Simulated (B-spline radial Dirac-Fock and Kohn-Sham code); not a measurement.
Neutral americium ([Rn] 5f7 6d1 7s1), which is not the ground configuration. Computed with a B-spline radial code: Thomson × f² and Klein–Nishina × S on Dirac–Fock densities, without anomalous dispersion.

What should this plot look like? Coherent and incoherent photon scattering cross sections against photon energy, computed at the marked points and joined by straight lines.

Coherent scattering falls from 5750 b at 1.00 keV to 1.62 b at 1.00 MeV. Incoherent scattering is largest at 100 keV among the points computed (38.7 b), and it overtakes the coherent part between 100 keV and 200 keV.

The result:

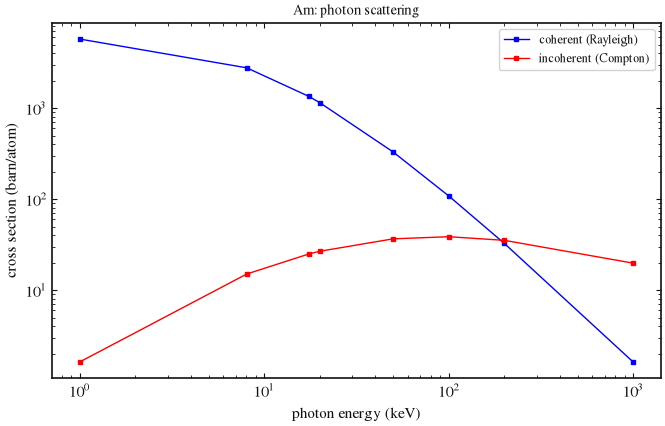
